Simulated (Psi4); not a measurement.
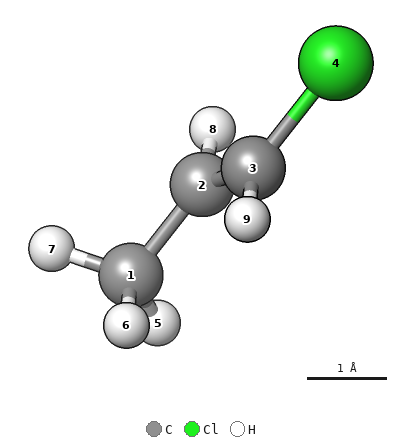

**Figure 1.** The input geometry (ball-and-stick view, seen at a tilt; atoms are numbered from 1 in the order of the input). Bond lengths as drawn: C–C 1.32 to 1.49 Å, C–Cl 1.72 Å and C–H 1.08 to 1.09 Å.

**Single-point calculation of C3H5Cl**

C3H5Cl, multiplicity 3, computed with CAM-B3LYP/cc-pVDZ, UKS (Psi4 1.11).

The geometry is that of the parent species in another charge or spin state. The geometry comes from this level: PBE0-D4/def2-TZVP.

Input file (c3h5cl_ase.py)
```python
import numpy as np
from ase.calculators.psi4 import Psi4
from ase.io import read

mol = read('c3h5cl.xyz')
calc = Psi4(atoms=mol, method='cam-b3lyp', basis='cc-pVDZ', memory='2200MB', num_threads=1, charge=0, multiplicity=3, label='c3h5cl', reference='uks')
calc.psi4.set_options({'puream': True, 'e_convergence': 1e-09, 'd_convergence': 1e-08, 'scf_type': 'pk', 'dft_radial_points': 99, 'dft_spherical_points': 590, 'maxiter': 100})
mol.calc = calc

print(f'energy: {mol.get_potential_energy():.6f} eV')
```

File c3h5cl.xyz
```
9
C3H5Cl
C      0.174030     1.081720    -0.481760
C      0.079560    -0.394680    -0.311190
C     -0.271700    -0.974230     0.824660
Cl    -0.380880    -2.682470     1.023190
H     -0.499480     1.426620    -1.272190
H     -0.080490     1.611010     0.438130
H      1.185800     1.376040    -0.776810
H      0.312930    -1.019920    -1.168380
H     -0.519780    -0.424080     1.724330
```

Launch command:
```bash
python c3h5cl_ase.py
```

Output
```
=> Loading Basis Set <=

    Name: CC-PVDZ
    Role: ORBITAL
    Keyword: BASIS

         ---------------------------------------------------------
                                   SCF
                              UKS Reference
                        1 Threads,   2098 MiB Core
         ---------------------------------------------------------

  ==> Geometry <==

    Molecular point group: c1
    Full point group: C1

    Geometry (in Angstrom), charge = 0, multiplicity = 3:

       Center              X                  Y                   Z               Mass
    ------------   -----------------  -----------------  -----------------  -----------------
         C            0.346829684334     2.321803911783    -0.943515812859    12.000000000000
         C            0.252359684334     0.845403911783    -0.772945812859    12.000000000000
         C           -0.098900315666     0.265853911783     0.362904187141    12.000000000000
         CL          -0.208080315666    -1.442386088217     0.561434187141    34.968852682000
         H           -0.326680315666     2.666703911783    -1.733945812859     1.007825032230
         H            0.092309684334     2.851093911783    -0.023625812859     1.007825032230
         H            1.358599684334     2.616123911783    -1.238565812859     1.007825032230
         H            0.485729684334     0.220163911783    -1.630135812859     1.007825032230
         H           -0.346980315666     0.816003911783     1.262574187141     1.007825032230

  Running in c1 symmetry.

  Rotational constants: A =      1.40586  B =      0.08227  C =      0.07886 [cm^-1]
  Rotational constants: A =  42146.75909  B =   2466.48034  C =   2364.04210 [MHz]
  Nuclear repulsion =  142.331544706865827

  Charge       = 0
  Multiplicity = 3
  Electrons    = 40
  Nalpha       = 21
  Nbeta        = 19

  ==> Algorithm <==

  SCF Algorithm Type is PK.
  DIIS enabled.
  MOM disabled.
  Fractional occupation disabled.
  Guess Type is SAD.
  Energy threshold   = 1.00e-09
  Density threshold  = 1.00e-08
  Integral threshold = 1.00e-12

  ==> Primary Basis <==

  Basis Set: CC-PVDZ
    Blend: CC-PVDZ
    Number of shells: 41
    Number of basis functions: 85
    Number of Cartesian functions: 89
    Spherical Harmonics?: true
    Max angular momentum: 2

  ==> DFT Potential <==

   => LibXC <=

    Version 7.1.2

   => Composite Functional: CAM-B3LYP <=

    CAM-B3LYP Hyb-GGA Exchange-Correlation Functional

    Deriv               =              1
    GGA                 =           TRUE
    Meta                =          FALSE

    Exchange Hybrid     =           TRUE
    MP2 Hybrid          =          FALSE

   => Exchange Functionals <=

    0.3500         Becke 88 [omega = 0.3300]
    0.4600   Short-range recipe for B88 functional - erf [omega = 0.3300]

   => Exact (HF) Exchange <=

    0.4600            HF,LR [omega = 0.3300]
    0.1900               HF

   => Correlation Functionals <=

    0.1900   Vosko, Wilk & Nusair (VWN5)
    0.8100   Lee, Yang & Parr

   => LibXC Density Thresholds  <==

    XC_HYB_GGA_XC_CAM_B3LYP:  1.00E-14

   => Molecular Quadrature <=

    Radial Scheme          =       TREUTLER
    Pruning Scheme         =           NONE
    Nuclear Scheme         =       TREUTLER

    Blocking Scheme        =         OCTREE
    BS radius alpha        =              1
    Pruning alpha          =              1
    Radial Points          =             99
    Spherical Points       =            590
    Total Points           =         492203
    Total Blocks           =           3470
    Max Points             =            256
    Max Functions          =             85
    Weights Tolerance      =       1.00E-15

  ==> Integral Setup <==

  Using in-core PK algorithm.
   Calculation information:
      Number of atoms:                   9
      Number of AO shells:              41
      Number of primitives:            141
      Number of atomic orbitals:        89
      Number of basis functions:        85

      Integral cutoff                 1.00e-12
      Number of threads:                 1

  Performing in-core PK
  Using 20044020 doubles for integral storage.
  We computed 353775 shell quartets total.
  Whereas there are 371091 unique shell quartets.

  Computing range-separated integrals for PK
  We computed 353775 wK shell quartets total.
  Whereas there are 371091 wK unique shell quartets.

  ==> DiskJK: Disk-Based J/K Matrices <==

    J tasked:                  Yes
    K tasked:                  Yes
    wK tasked:                 Yes
    Omega:               3.300E-01
    Memory [MiB]:              494
    Schwarz Cutoff:          1E-12

  Cached 100.0% of DFT collocation blocks in 1.054 [GiB].

  Minimum eigenvalue in the overlap matrix is 2.7079588278E-03.
  Reciprocal condition number of the overlap matrix is 5.0371730582E-04.
    Using symmetric orthogonalization.

  ==> Pre-Iterations <==

  SCF Guess: Superposition of Atomic Densities via on-the-fly atomic UHF (no occupation information).

   -------------------------
    Irrep   Nso     Nmo
   -------------------------
     A         85      85
   -------------------------
    Total      85      85
   -------------------------

  ==> Iterations <==

                        Total Energy        Delta E     RMS |[F,P]|

   @UKS iter SAD:  -577.00336891347706   -5.77003e+02   0.00000e+00
   @UKS iter   1:  -576.97517399372396    2.81949e-02   8.40926e-03 DIIS/ADIIS
   @UKS iter   2:  -576.93322184261285    4.19522e-02   9.42158e-03 DIIS/ADIIS
   @UKS iter   3:  -577.28978662233089   -3.56565e-01   7.20901e-04 DIIS/ADIIS
   @UKS iter   4:  -577.29324383500386   -3.45721e-03   5.89893e-04 DIIS/ADIIS
   @UKS iter   5:  -577.29505636308056   -1.81253e-03   1.58066e-04 DIIS/ADIIS
   @UKS iter   6:  -577.29550507742056   -4.48714e-04   6.58197e-05 DIIS
   @UKS iter   7:  -577.29559223332160   -8.71559e-05   1.97470e-05 DIIS
   @UKS iter   8:  -577.29559636916872   -4.13585e-06   6.29229e-06 DIIS
   @UKS iter   9:  -577.29559673388417   -3.64715e-07   1.76280e-06 DIIS
   @UKS iter  10:  -577.29559675888402   -2.49998e-08   6.33542e-07 DIIS
   @UKS iter  11:  -577.29559676248391   -3.59989e-09   1.97612e-07 DIIS
   @UKS iter  12:  -577.29559676290171   -4.17799e-10   5.41734e-08 DIIS
   @UKS iter  13:  -577.29559676293331   -3.16049e-11   1.58372e-08 DIIS
   @UKS iter  14:  -577.29559676293502   -1.70530e-12   6.98086e-09 DIIS
  Energy and wave function converged.

  ==> Post-Iterations <==

   Electrons on quadrature grid:
      Nalpha   =   21.0000002600 ; deviation = 2.600e-07
      Nbeta    =   19.0000002369 ; deviation = 2.369e-07
      Ntotal   =   40.0000004969 ; deviation = 4.969e-07

   @Spin Contamination Metric:   7.574733578E-03
   @S^2 Expected:                2.000000000E+00
   @S^2 Observed:                2.007574734E+00
   @S   Expected:                1.000000000E+00
   @S   Observed:                1.000000000E+00

    Orbital Energies [Eh]
    ---------------------

    Alpha Occupied:

       1A   -101.628137     2A    -10.302395     3A    -10.265555
       4A    -10.260724     5A     -9.545613     6A     -7.307973
       7A     -7.302427     8A     -7.298697     9A     -0.971543
      10A     -0.879687    11A     -0.768380    12A     -0.649903
      13A     -0.546697    14A     -0.524221    15A     -0.506491
      16A     -0.454092    17A     -0.451685    18A     -0.430144
      19A     -0.379544    20A     -0.353822    21A     -0.156256

    Alpha Virtual:

      22A      0.091558    23A      0.127897    24A      0.135505
      25A      0.173485    26A      0.177540    27A      0.191599
      28A      0.287923    29A      0.365357    30A      0.453440
      31A      0.470657    32A      0.481671    33A      0.521706
      34A      0.541440    35A      0.558461    36A      0.569537
      37A      0.597591    38A      0.624244    39A      0.624457
      40A      0.635870    41A      0.687687    42A      0.692245
      43A      0.706750    44A      0.745493    45A      0.759671
      46A      0.768978    47A      0.775378    48A      0.791639
      49A      0.844169    50A      0.904278    51A      0.943746
      52A      0.997293    53A      1.070035    54A      1.106616
      55A      1.156291    56A      1.207059    57A      1.249309
      58A      1.271998    59A      1.317442    60A      1.459835
      61A      1.485463    62A      1.514293    63A      1.627838
      64A      1.648008    65A      1.657833    66A      1.690149
      67A      1.736835    68A      1.743939    69A      1.791490
      70A      1.812239    71A      1.841895    72A      1.927827
      73A      2.046585    74A      2.082328    75A      2.083488
      76A      2.124676    77A      2.251664    78A      2.279026
      79A      2.327724    80A      2.348251    81A      2.490719
      82A      2.552902    83A      2.630334    84A      2.736914
      85A      2.931647

    Beta Occupied:

       1A   -101.627044     2A    -10.287976     3A    -10.266522
       4A    -10.246105     5A     -9.544511     6A     -7.307887
       7A     -7.298297     8A     -7.298046     9A     -0.951739
      10A     -0.854002    11A     -0.748382    12A     -0.622638
      13A     -0.534822    14A     -0.512653    15A     -0.475065
      16A     -0.446719    17A     -0.424057    18A     -0.403296
      19A     -0.375594

    Beta Virtual:

      20A     -0.097854    21A      0.102467    22A      0.119437
      23A      0.131390    24A      0.144156    25A      0.181072
      26A      0.182275    27A      0.196433    28A      0.297778
      29A      0.371553    30A      0.457585    31A      0.483881
      32A      0.496679    33A      0.537704    34A      0.568171
      35A      0.574515    36A      0.592726    37A      0.630041
      38A      0.637926    39A      0.646944    40A      0.658488
      41A      0.695827    42A      0.703299    43A      0.715456
      44A      0.752995    45A      0.770599    46A      0.787150
      47A      0.788129    48A      0.806395    49A      0.858904
      50A      0.917237    51A      0.968679    52A      1.000958
      53A      1.117662    54A      1.126796    55A      1.174234
      56A      1.215220    57A      1.253881    58A      1.302363
      59A      1.325035    60A      1.489742    61A      1.495519
      62A      1.529101    63A      1.637066    64A      1.671629
      65A      1.679456    66A      1.697526    67A      1.742578
      68A      1.755886    69A      1.795945    70A      1.829561
      71A      1.848092    72A      1.963337    73A      2.074119
      74A      2.091481    75A      2.110021    76A      2.148397
      77A      2.259142    78A      2.285985    79A      2.343495
      80A      2.354847    81A      2.495246    82A      2.561110
      83A      2.637157    84A      2.746034    85A      2.942060

    Final Occupation by Irrep:
              A
    DOCC [    19 ]
    SOCC [     2 ]
    NA   [    21 ]
    NB   [    19 ]

  @UKS Final Energy:  -577.29559676293502

   => Energetics <=

    Nuclear Repulsion Energy =            142.3315447068658273
    One-Electron Energy =               -1074.1963969577536773
    Two-Electron Energy =                 389.2517292932952273
    DFT Exchange-Correlation Energy =     -34.6824738053422621
    Empirical Dispersion Energy =           0.0000000000000000
    VV10 Nonlocal Energy =                  0.0000000000000000
    Total Energy =                       -577.2955967629349061

  UHF NO Occupations:
  HONO-2 :   19  A 1.9986672
  HONO-1 :   20  A 1.0000000
  HONO-0 :   21  A 1.0000000
  LUNO+0 :   22  A 0.0013328
  LUNO+1 :   23  A 0.0009042
  LUNO+2 :   24  A 0.0006506
  LUNO+3 :   25  A 0.0002703

Computation Completed

Properties will be evaluated at   0.000000,   0.000000,   0.000000 [a0]

Properties computed using the SCF density matrix

 Multipole Moments:

 ------------------------------------------------------------------------------------
     Multipole            Electronic (a.u.)      Nuclear  (a.u.)        Total (a.u.)
 ------------------------------------------------------------------------------------

 L = 1.  Multiply by 2.5417464519 to convert [e a0] to [Debye]
 Dipole X            :         -1.3235848            1.3744873            0.0509025
 Dipole Y            :         -9.3908358            9.9170871            0.5262512
 Dipole Z            :          3.5478599           -3.6673207           -0.1194608
 Magnitude           :                                                    0.5420353

 ------------------------------------------------------------------------------------

	total time  =         53 seconds =       0.88 minutes
```

Standard output
```
energy: -15709.013334 eV
```

Key numbers

```json
{"quantity": "outcome", "value": "converged"}
{"quantity": "total energy", "value": "−577.295597 hartree"}
{"quantity": "basis functions", "value": "85"}
{"quantity": "⟨S²⟩", "value": "2.008"}
{"quantity": "dipole moment", "value": "1.38 D"}
{"quantity": "hardware", "value": "1 thread of Intel Xeon @ 2.50GHz (Skylake/Cascade Lake), 96 GiB of memory available, shared host"}
{"quantity": "wall time", "value": "55 s"}
{"quantity": "peak memory", "value": "1.6 GiB"}
```
